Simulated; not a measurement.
## I(V) of Rh(100) / 2 layers LiF / Rh(100)

How much leaks through the barrier in Rh(100) / 2 layers LiF / Rh(100)?

Calculated with an electronic-structure code; plane-wave DFT, PBE+D3(BJ), PAW files; relaxation of a short slab with its lowest layers held; PAW set soft_1, in the first sound run; inputs show where later runs differ.

### Step 1. The starting structure

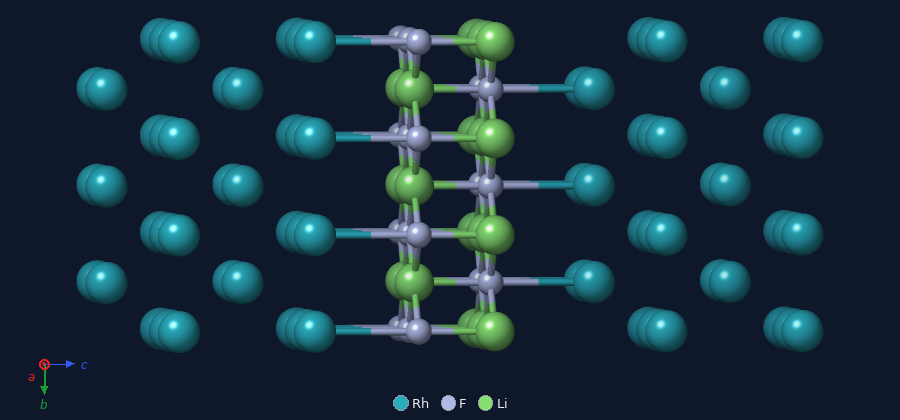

The cell as given, from the side, with the c axis across the page (rhodium blue, fluorine light blue, lithium green). 2×3×1 cells are drawn. Some periodic images of atoms are drawn too.

The cell holds 12 atoms: 8 Rh, 2 F and 2 Li. Its edges and angles: a = 2.689 Å, b = 2.689 Å, c = 34.340 Å, α = 90.0°, β = 90.0°, γ = 90.0°. It derives from LiF and Rh. Vacuum lies along c.

### Step 2. Relaxing the junction's middle

The distances at the junction aren't known in advance. A short slab of four layers a side finds them cheaply; its lowest layers are held. D3(BJ) dispersion is added in case the barrier binds weakly; it also acts between the metal's atoms, where it tends to overbind.

Input file input.yaml:

```yaml
crystal:
  lattice:
    - [2.6891977995, 0.0, 0.0]
    - [0.0, 2.6891977995, 0.0]
    - [0.0, 0.0, 34.3402820936]
  atoms:
    - { symbol: Rh, position: [0.5, 0.5, 0.1747219194] }
    - { symbol: Rh, position: [0.0, 0.0, 0.2300956637] }
    - { symbol: Rh, position: [0.5, 0.5, 0.285469408] }
    - { symbol: Rh, position: [0.0, 0.0, 0.3408431523] }
    - { symbol: F, position: [0.0, 0.0, 0.42529208] }
    - { symbol: Li, position: [0.5, 0.5, 0.42529208] }
    - { symbol: F, position: [0.5, 0.5, 0.4873469603] }
    - { symbol: Li, position: [0.0, 0.0, 0.4873469603] }
    - { symbol: Rh, position: [0.5, 0.5, 0.571795888] }
    - { symbol: Rh, position: [0.0, 0.0, 0.6271696323] }
    - { symbol: Rh, position: [0.5, 0.5, 0.6825433766] }
    - { symbol: Rh, position: [0.0, 0.0, 0.7379171209] }
kpoints:
  mp_grid: { grid: [9, 9, 1] }
hamiltonian:
  xc: pbe
  dispersion: d3bj
  pseudopotentials: { kind: paw, paw: { folder: soft_1 } }
scf:
  occupations: { method: fermi_dirac, width: 0.1 }
relax:
  f_tol: 0.03
  max_steps: 80
  constraints: [{ sites: [0, 1] }]
output:
  write_potential: true
  write_density: true
  volumetric_format: npy
```

On the command line:

```sh
dft run input.yaml --threads 4 --pin off --max-ram 15360MiB --backend cpu --events-out ev --progress --plain --runs-dir out
```

Numbers of over 12 decimals in the logs are rounded to 6 here.

The log of the run:

```text
Warning: crystal.symmetry: narrowed to the stabiliser of the relax constraints — unitary ops 16 → 8; lowered at sites 0, 1, 10, 11 (the operations that carried what is held of a site onto what its image site leaves free; the constrained walk keeps no symmetry that its constraints do not admit)
Engine: dft, x86_64-unknown-linux-gnu
Pseudopotentials: kind: paw
Pseudopotential: Rh, paw, valence charge 17, recommended cutoff 420 eV (normal), soft_1/Rh.paw
Pseudopotential: F, paw, valence charge 7, recommended cutoff 420 eV (normal), soft_1/F.paw
Pseudopotential: Li, paw, valence charge 3, recommended cutoff 420 eV (normal), soft_1/Li.paw
Functional definition: PBE
  parameter kappa = 0.804
  parameter beta = 0.066725
  exchange = pbe_x(kappa = kappa, mu = beta*pi^2/3)
  correlation = pbe_c(beta = beta)
Crystal: 12 atoms, lattice volume = 248.342 Å³
Basis set: ecut = 420 eV, 4903 PW (Γ), exchange–correlation on 36×36×480 points (8 copies of the dense FFT grid, shifted against one another)
Bands: 94, of which v1, the nominal top of the filled ones, is band 78 counted from 1 (77 counted from 0)
Symmetry: 8 space group operations
k-points: 15 of 81
Non-local potential: Rh, projectors of the file, l = 0: 3, l = 1: 2, l = 2: 2, l = 3: 1
Non-local potential: F, projectors of the file, l = 0: 2, l = 1: 2, l = 2: 1
Non-local potential: Li, projectors of the file, l = 0: 3, l = 1: 2, l = 2: 1
PAW form: soft (Blöchl's): semilocal exchange-correlation on the pseudo side does not see the compensation charge
PAW one-centre angular grid: Rh, 590 points (default); XC on 64 Gauss nodes
PAW one-centre angular grid: F, 110 points (default); XC on 64 Gauss nodes
PAW one-centre angular grid: Li, 110 points (default); XC on 96 Gauss nodes
Initial density: superposition of atomic densities (neutral atoms: chi_scale 0, normalization atom)
Initial wavefunctions: pseudopotential atomic-orbital guess
Functional: x = pbe(κ = 0.804, μ = 0.219515), c = pbe(β = 0.066725)
SCF iter   1: F=—  HF=-53262.084384 eV  |F-HF|=—  |Δ(HF+E_count)|=         —  Δρ=8.55e-2  dr2=4.73e1  ethr=3.10e-3  ⟨swp⟩=6.7  Hψ=5480  notcnv=0  defer=11
preconditioner: auto → LDOS  [metal: Δε(μ)=0.014 eV  Ē_g=6.806 eV  σ=0.100 eV  W_gap=0.04  n_scr=70 (ndim 8)  ℏωp=21.6 eV  f_vac=0.345  D(μ)=14.94/eV (n_scr^D=136)  β→1.0]
SCF iter   2: F=—  HF=-53262.220342 eV  |F-HF|=—  |Δ(HF+E_count)|=   1.36e-1  Δρ=1.03e-1  dr2=2.15e1  ethr=3.10e-3  ⟨swp⟩=3.5  Hψ=3832  notcnv=0  defer=28
SCF iter   3: F=—  HF=-53256.121151 eV  |F-HF|=—  |Δ(HF+E_count)|=    6.10e0  Δρ=1.09e-2  dr2=5.61e-1  ethr=3.10e-3  ⟨swp⟩=2.3  Hψ=3018  notcnv=0  defer=38
SCF iter   4: F=—  HF=-53256.046334 eV  |F-HF|=—  |Δ(HF+E_count)|=   7.48e-2  Δρ=5.23e-3  dr2=8.86e-2  ethr=3.60e-4  ⟨swp⟩=2.3  Hψ=2447  notcnv=0  defer=37
SCF iter   5: F=—  HF=-53256.040009 eV  |F-HF|=—  |Δ(HF+E_count)|=   6.32e-3  Δρ=1.53e-3  dr2=2.05e-2  ethr=5.68e-5  ⟨swp⟩=2.0  Hψ=2288  notcnv=0  defer=38
SCF iter   6: F=—  HF=-53256.041268 eV  |F-HF|=—  |Δ(HF+E_count)|=   1.26e-3  Δρ=6.03e-4  dr2=2.06e-3  ethr=1.31e-5  ⟨swp⟩=1.9  Hψ=1721  notcnv=0  defer=38
SCF iter   7: F=—  HF=-53256.040997 eV  |F-HF|=—  |Δ(HF+E_count)|=   2.70e-4  Δρ=2.21e-4  dr2=2.49e-4  ethr=1.32e-6  ⟨swp⟩=2.0  Hψ=2080  notcnv=0  defer=38
SCF iter   8: F=—  HF=-53256.040991 eV  |F-HF|=—  |Δ(HF+E_count)|=   6.44e-6  Δρ=7.37e-5  dr2=3.10e-5  ethr=1.60e-7  ⟨swp⟩=2.1  Hψ=2062  notcnv=0  defer=38
SCF iter   9: F=-53256.040987 eV  HF=-53256.040993 eV  |F-HF|=5.48e-6  |Δ(HF+E_count)|=   2.04e-6  Δρ=3.48e-5  dr2=6.83e-6  ethr=1.44e-8  ⟨swp⟩=11.9  Hψ=12354  notcnv=0
SCF 1 converged in 9 iterations: F = -53256.040987 eV  dr2 = 6.83e-6
  Residual-converged pass: ⟨swp⟩=1.0  Hψ=1470  notcnv=0  max |occ|·‖R‖ = 7.1e-9 eV (tolerance 1.0e-8 eV)  dr2=6.83e-6  dr2_onsite=1.84e-7  max |Δocc| = 2.6e-11
  greatest PAW one-centre occupation: 1.000 electrons in one spin orbital (limit 2), on the Rh atom at site 9 (counted from 0), in its partial waves of l = 0
relax step   1: F+E_penalty+E_count = -53256.04098749 eV  Δ(F+E_penalty+E_count) = +0.000e0 eV  max|allowed force component| = 4.153e-1 eV/Å  Δτ_max = 0.0000 Å  (9 SCF iters, dr2 threshold 2.25e-5 eV, accepted)
Initial density: handed on by an earlier stage of this run
Initial wavefunctions: those handed on with the density
SCF iter   1: F=—  HF=-53256.177305 eV  |F-HF|=—  |Δ(HF+E_count)|=         —  Δρ=1.86e-2  dr2=9.74e0  ethr=3.10e-3  ⟨swp⟩=5.9  Hψ=3839  notcnv=0  defer=16
preconditioner: auto → LDOS  [metal: Δε(μ)=0.027 eV  Ē_g=7.220 eV  σ=0.100 eV  W_gap=0.07  n_scr=70 (ndim 8)  ℏωp=22.1 eV  f_vac=0.355  D(μ)=16.96/eV (n_scr^D=206)  β→1.0]
SCF iter   2: F=—  HF=-53256.110764 eV  |F-HF|=—  |Δ(HF+E_count)|=   6.65e-2  Δρ=5.82e-3  dr2=3.72e-1  ethr=3.10e-3  ⟨swp⟩=2.0  Hψ=1722  notcnv=0  defer=29
SCF iter   3: F=—  HF=-53256.097396 eV  |F-HF|=—  |Δ(HF+E_count)|=   1.34e-2  Δρ=5.48e-3  dr2=7.37e-2  ethr=2.38e-4  ⟨swp⟩=2.2  Hψ=2555  notcnv=0  defer=33
SCF iter   4: F=—  HF=-53256.083282 eV  |F-HF|=—  |Δ(HF+E_count)|=   1.41e-2  Δρ=1.07e-3  dr2=9.76e-3  ethr=4.72e-5  ⟨swp⟩=2.5  Hψ=2657  notcnv=0  defer=33
SCF iter   5: F=—  HF=-53256.082662 eV  |F-HF|=—  |Δ(HF+E_count)|=   6.19e-4  Δρ=5.49e-4  dr2=2.08e-3  ethr=6.26e-6  ⟨swp⟩=2.9  Hψ=2222  notcnv=0  defer=30
SCF iter   6: F=—  HF=-53256.082515 eV  |F-HF|=—  |Δ(HF+E_count)|=   1.48e-4  Δρ=3.00e-4  dr2=4.88e-4  ethr=1.33e-6  ⟨swp⟩=2.0  Hψ=1930  notcnv=0  defer=30
SCF iter   7: F=—  HF=-53256.082487 eV  |F-HF|=—  |Δ(HF+E_count)|=   2.73e-5  Δρ=8.22e-5  dr2=3.26e-5  ethr=3.13e-7  ⟨swp⟩=1.9  Hψ=1732  notcnv=0  defer=30
SCF iter   8: F=-53256.082486 eV  HF=-53256.082489 eV  |F-HF|=2.59e-6  |Δ(HF+E_count)|=   1.48e-6  Δρ=2.21e-5  dr2=3.67e-6  ethr=6.91e-9  ⟨swp⟩=12.3  Hψ=12395  notcnv=0
SCF 2 converged in 8 iterations: F = -53256.082486 eV  dr2 = 3.67e-6
  greatest PAW one-centre occupation: 1.000 electrons in one spin orbital (limit 2), on the Rh atom at site 10 (counted from 0), in its partial waves of l = 0
relax step   2: F+E_penalty+E_count = -53256.08248615 eV  Δ(F+E_penalty+E_count) = -4.150e-2 eV  max|allowed force component| = 1.624e-1 eV/Å  Δτ_max = 0.1916 Å  (8 SCF iters, dr2 threshold 1.08e-5 eV, accepted)
SCF iter   1: F=—  HF=-53256.253312 eV  |F-HF|=—  |Δ(HF+E_count)|=         —  Δρ=2.14e-2  dr2=1.25e1  ethr=3.10e-3  ⟨swp⟩=5.4  Hψ=3763  notcnv=0  defer=18
preconditioner: auto → LDOS  [metal: Δε(μ)=0.015 eV  Ē_g=7.237 eV  σ=0.100 eV  W_gap=0.04  n_scr=70 (ndim 8)  ℏωp=22.1 eV  f_vac=0.357  D(μ)=16.81/eV (n_scr^D=206)  β→1.0]
SCF iter   2: F=—  HF=-53256.151132 eV  |F-HF|=—  |Δ(HF+E_count)|=   1.02e-1  Δρ=7.45e-3  dr2=5.54e-1  ethr=3.10e-3  ⟨swp⟩=2.0  Hψ=1724  notcnv=0  defer=29
SCF iter   3: F=—  HF=-53256.123642 eV  |F-HF|=—  |Δ(HF+E_count)|=   2.75e-2  Δρ=5.99e-3  dr2=1.07e-1  ethr=3.55e-4  ⟨swp⟩=2.1  Hψ=2386  notcnv=0  defer=33
SCF iter   4: F=—  HF=-53256.107789 eV  |F-HF|=—  |Δ(HF+E_count)|=   1.59e-2  Δρ=1.40e-3  dr2=1.32e-2  ethr=6.85e-5  ⟨swp⟩=2.1  Hψ=2294  notcnv=0  defer=33
SCF iter   5: F=—  HF=-53256.106928 eV  |F-HF|=—  |Δ(HF+E_count)|=   8.61e-4  Δρ=6.83e-4  dr2=3.75e-3  ethr=8.45e-6  ⟨swp⟩=2.9  Hψ=2211  notcnv=0  defer=33
SCF iter   6: F=—  HF=-53256.106650 eV  |F-HF|=—  |Δ(HF+E_count)|=   2.77e-4  Δρ=3.80e-4  dr2=7.93e-4  ethr=2.40e-6  ⟨swp⟩=2.0  Hψ=1876  notcnv=0  defer=33
SCF iter   7: F=—  HF=-53256.106272 eV  |F-HF|=—  |Δ(HF+E_count)|=   3.78e-4  Δρ=9.42e-5  dr2=5.94e-5  ethr=5.09e-7  ⟨swp⟩=2.0  Hψ=1787  notcnv=0  defer=34
SCF iter   8: F=—  HF=-53256.106278 eV  |F-HF|=—  |Δ(HF+E_count)|=   5.94e-6  Δρ=2.65e-5  dr2=3.23e-6  ethr=3.81e-8  ⟨swp⟩=1.9  Hψ=1786  notcnv=0  defer=34
SCF iter   9: F=-53256.106279 eV  HF=-53256.106279 eV  |F-HF|=1.32e-7  |Δ(HF+E_count)|=   1.06e-6  Δρ=6.81e-6  dr2=2.46e-7  ethr=1.06e-9  ⟨swp⟩=11.4  Hψ=11473  notcnv=0
SCF 3 converged in 9 iterations: F = -53256.106279 eV  dr2 = 2.46e-7
relax step   3: F+E_penalty+E_count = -53256.10627926 eV  Δ(F+E_penalty+E_count) = -2.379e-2 eV  max|allowed force component| = 1.044e-1 eV/Å  Δτ_max = 0.1944 Å  (9 SCF iters, dr2 threshold 1.65e-6 eV, accepted)
[...]
relax step   4: F+E_penalty+E_count = -53256.12524919 eV  Δ(F+E_penalty+E_count) = -1.897e-2 eV  max|allowed force component| = 6.143e-2 eV/Å  Δτ_max = 0.1934 Å  (9 SCF iters, dr2 threshold 1.67e-6 eV, accepted)
[...]
relax step   5: F+E_penalty+E_count = -53256.13411530 eV  Δ(F+E_penalty+E_count) = -8.866e-3 eV  max|allowed force component| = 3.347e-2 eV/Å  Δτ_max = 0.1951 Å  (9 SCF iters, dr2 threshold 1.31e-6 eV, accepted)
[...]
relax step   6: F+E_penalty+E_count = -53256.13447437 eV  Δ(F+E_penalty+E_count) = -3.591e-4 eV  max|allowed force component| = 3.144e-2 eV/Å  Δτ_max = 0.0363 Å  (9 SCF iters, accepted)
SCF iter   1: F=—  HF=-53256.135198 eV  |F-HF|=—  |Δ(HF+E_count)|=         —  Δρ=3.46e-4  dr2=2.69e-3  ethr=5.33e-5  ⟨swp⟩=2.0  Hψ=1822  notcnv=0  defer=40
preconditioner: auto → LDOS  [metal: Δε(μ)=0.028 eV  Ē_g=7.363 eV  σ=0.100 eV  W_gap=0.07  n_scr=70 (ndim 8)  ℏωp=22.1 eV  f_vac=0.368  D(μ)=16.92/eV (n_scr^D=206)  β→1.0]
SCF iter   2: F=—  HF=-53256.135100 eV  |F-HF|=—  |Δ(HF+E_count)|=   9.82e-5  Δρ=2.30e-4  dr2=1.80e-4  ethr=1.73e-6  ⟨swp⟩=2.0  Hψ=1834  notcnv=0  defer=40
SCF iter   3: F=—  HF=-53256.135060 eV  |F-HF|=—  |Δ(HF+E_count)|=   4.05e-5  Δρ=7.26e-5  dr2=2.85e-5  ethr=1.16e-7  ⟨swp⟩=3.0  Hψ=2306  notcnv=0  defer=40
SCF iter   4: F=—  HF=-53256.134790 eV  |F-HF|=—  |Δ(HF+E_count)|=   2.70e-4  Δρ=2.38e-5  dr2=4.50e-6  ethr=1.83e-8  ⟨swp⟩=2.5  Hψ=2198  notcnv=0  defer=40
SCF iter   5: F=—  HF=-53256.134790 eV  |F-HF|=—  |Δ(HF+E_count)|=   1.05e-7  Δρ=1.18e-5  dr2=1.27e-6  ethr=2.88e-9  ⟨swp⟩=2.5  Hψ=1977  notcnv=0  defer=40
SCF iter   6: F=—  HF=-53256.134790 eV  |F-HF|=—  |Δ(HF+E_count)|=   8.59e-9  Δρ=4.82e-6  dr2=1.52e-7  ethr=8.14e-10  ⟨swp⟩=2.0  Hψ=1892  notcnv=0  defer=40
SCF iter   7: F=-53256.134790 eV  HF=-53256.134790 eV  |F-HF|=8.99e-9  |Δ(HF+E_count)|=   4.96e-8  Δρ=1.86e-6  dr2=1.96e-8  ethr=6.41e-11  ⟨swp⟩=10.0  Hψ=9838  notcnv=0
SCF 7 converged in 7 iterations: F = -53256.134790 eV  dr2 = 1.96e-8
relax step   7: F+E_penalty+E_count = -53256.13478986 eV  Δ(F+E_penalty+E_count) = -3.155e-4 eV  max|allowed force component| = 2.066e-2 eV/Å  Δτ_max = 0.0083 Å  (7 SCF iters, accepted)
NSCF: frozen V_eff on 15 k-points
the band table was solved once a step of the walk had ended and its energy, with any forces and stress, was formed, with the checks that follow a solve (6823 applications of the Hamiltonian). They found nothing against the state; the energy, forces and stress were not computed again (output.eigenvalues in the input reference)
WARN: The output density's exchange-correlation potential varies sharply where the density is thin. Do not read a vacuum level from v_tot or v_xc, or from such a field of the output density. On a cell that repeats whose density bears no net charge and no dipole along the vacuum's axis use v_es (v_loc + v_h of the components); under efield.dipole_correction with no amplitude use v_es + v_field, which holds any externa [...]
SCF converged after 7 iterations
Free energy (F): -53256.134790 eV
Harris-Foulkes:  -53256.134790 eV  (|F-HF|=8.99e-9)
Internal energy: -53255.604301 eV  (E = F + TS)
E sigma→0 (E₀):  -53255.869546 eV
Entropy (-TS):   -0.530488 eV (-44.207 meV/atom)
Fermi energy:    8.450687 eV
--- Per-component energies (eV) ---
  E_band       = -2704.403681
  E_kinetic    = 4726.548254
  E_local      = -247727.530260  (includes V_loc(G=0)·N_el)
  E_nonlocal   = 2529.091720
  E_hartree    = 121252.574996
  E_xc         = -1782.987977
  E_vxc        = -2241.732390  (∫ρ·V_xc dr)
  E_paw        = -29287.615112  (= ΣΔE_a)
  E_vpaw       = -2495.957886  (= ΣTr[D̂ρ^β])
  E_aug_tail   = 0.002607  (compensation charges beyond the density's cutoff)
  E_ewald      = 97039.140144
  E_disp       = -4.828674  (pairwise vdW)
  E_smearing   = -0.530488  (= −TS)
  E_closure    = -0.000000  (closes the sum)
  Σ components = -53256.134790   (vs F -53256.134790, Δ=0.00e0)
--- Forces (eV/Å), atoms counted from 1 ---
  atom   1  Rh     0.00000000    -0.00000000     0.40317911
  atom   2  Rh    -0.00000000    -0.00000000    -0.41044721
  atom   3  Rh     0.00000000    -0.00000000     0.00668459
  atom   4  Rh     0.00000000    -0.00000000     0.00539463
  atom   5  F      0.00000000     0.00000000     0.00486966
  atom   6  Li     0.00000000     0.00000000     0.01134507
  atom   7  F     -0.00000000     0.00000000    -0.00680575
  atom   8  Li    -0.00000000     0.00000000    -0.02065570
  atom   9  Rh     0.00000000    -0.00000000     0.00290256
  atom  10  Rh     0.00000000     0.00000000     0.00173680
  atom  11  Rh     0.00000000    -0.00000000     0.00122412
  atom  12  Rh     0.00000000     0.00000000     0.00062028
  max |Σ_I F_I| component: 4.81e-5 eV/Å
--- Band table (eV; the first three rows and the last of 15) ---
  k-point 0: bands = [... 74 lower, 8.1467, 8.2291, 8.2607, 8.2607, 8.2723, 8.2723, 8.8760, 8.8912, ... 12 higher]
  k-point 1: bands = [... 74 lower, 7.7090, 7.7117, 7.8985, 7.9528, 8.5655, 8.5855, 8.5920, 8.6142, ... 12 higher]
  k-point 2: bands = [... 74 lower, 7.6587, 7.6652, 7.8209, 7.8595, 8.2483, 8.2612, 8.4088, 8.4142, ... 12 higher]
  k-point 14: bands = [... 74 lower, 9.0238, 9.0334, 9.2084, 9.2365, 9.5950, 9.6202, 9.7180, 9.7510, ... 12 higher]
--- Relaxed structure (7 steps of the walk, 7 accepted, 0 SCFs on fresh bases) ---
  F+E_penalty+E_count = -53256.13478986 eV   max|allowed force component| = 2.066e-2 eV/Å
  atoms:
    - { symbol: Rh, position: [0.5, 0.5, 0.174722] }
    - { symbol: Rh, position: [0.0, 0.0, 0.230096] }
    - { symbol: Rh, position: [0.5, 0.5, 0.285396] }
    - { symbol: Rh, position: [-3.846779842167682e-18, 0.0, 0.339293] }
    - { symbol: F, position: [-2.3258909938776875e-17, 0.0, 0.415917] }
    - { symbol: Li, position: [0.5, 0.5, 0.414448] }
    - { symbol: F, position: [0.5, 0.5, 0.476553] }
    - { symbol: Li, position: [-2.4386209455455707e-17, 0.0, 0.477518] }
    - { symbol: Rh, position: [0.5, 0.5, 0.552315] }
    - { symbol: Rh, position: [-5.213248787404794e-17, 0, 0.606157] }
    - { symbol: Rh, position: [0.5, 0.5, 0.661836] }
    - { symbol: Rh, position: [-5.556235550998877e-17, 0, 0.715522] }
```

It took 35 s on 4 threads of Intel Xeon Platinum 8559C (Emerald Rapids), shared host; peak memory 0.96 GiB; 2.2 min of CPU time.

This run has no spin polarisation, although Rh can carry a moment.

The steps of the relaxation:

```csv
step,energy less that of the first step (eV),largest force component (eV/Å)
1,0.0000,0.4153
2,-0.0415,0.1624
3,-0.0653,0.1044
4,-0.0843,0.0614
5,-0.0931,0.0335
6,-0.0935,0.0314
7,-0.0938,0.0207
```

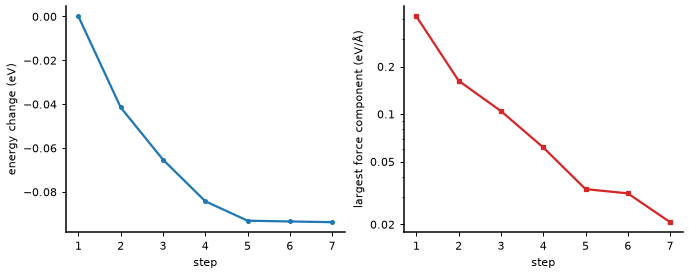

Energy and largest force along the relaxation.

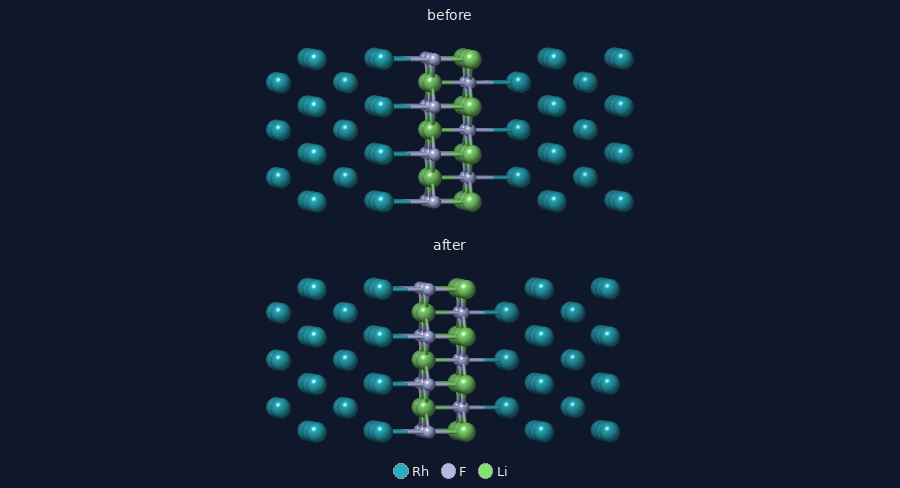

Before and after, at one scale.

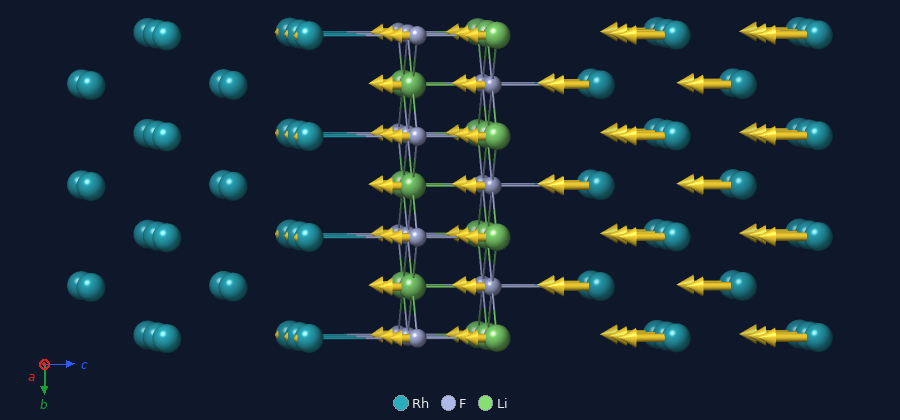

Displacements in the relaxation, exaggerated; the longest in the cell stands for 0.77 Å. 2×3×1 cells are drawn. Some periodic images of atoms are drawn too.

The atoms that moved most (Å):

```csv
atom,dx,dy,dz,length
Rh12,0.000,0.000,-0.769,0.769
Rh10,0.000,0.000,-0.722,0.722
Rh11,0.000,0.000,-0.711,0.711
Rh9,0.000,0.000,-0.669,0.669
Li6,0.000,0.000,-0.372,0.372
F7,0.000,0.000,-0.371,0.371
Li8,0.000,0.000,-0.338,0.338
F5,0.000,0.000,-0.322,0.322
```

Final coordinates:

```cif
data_structure
_symmetry_space_group_name_H-M 'P 1'
_symmetry_Int_Tables_number 1
_cell_length_a 2.6892
_cell_length_b 2.6892
_cell_length_c 34.3403
_cell_angle_alpha 90.000
_cell_angle_beta 90.000
_cell_angle_gamma 90.000
_cell_volume 248.34
loop_
_atom_site_label
_atom_site_type_symbol
_atom_site_fract_x
_atom_site_fract_y
_atom_site_fract_z
_atom_site_occupancy
Rh1 Rh 0.50000 0.50000 0.17472 1
Rh2 Rh 0.00000 0.00000 0.23010 1
Rh3 Rh 0.50000 0.50000 0.28540 1
Rh4 Rh 0.00000 0.00000 0.33929 1
F5 F 0.00000 0.00000 0.41592 1
Li6 Li 0.50000 0.50000 0.41445 1
F7 F 0.50000 0.50000 0.47655 1
Li8 Li 0.00000 0.00000 0.47752 1
Rh9 Rh 0.50000 0.50000 0.55232 1
Rh10 Rh 0.00000 0.00000 0.60616 1
Rh11 Rh 0.50000 0.50000 0.66184 1
Rh12 Rh 0.00000 0.00000 0.71552 1
```

This step gave:

* free energy: -53256.1348 eV
* energy at zero smearing: -53255.8695 eV
* Fermi energy: 8.451 eV

The largest force component on a free atom ends at 0.021 eV/Å, under the tolerance of 0.03, after 7 steps.

[end of part 1 of 2]

[Logs are printed without paths, hosts, clocks, repeated set-up lines and the standing remarks that a program may print on its own settings, such as how far it seeks lower states.]

[Hosts, paths, dates, database ids (printed as entryN), source tags and the programs' standing remarks are cut or masked in the printed files.]
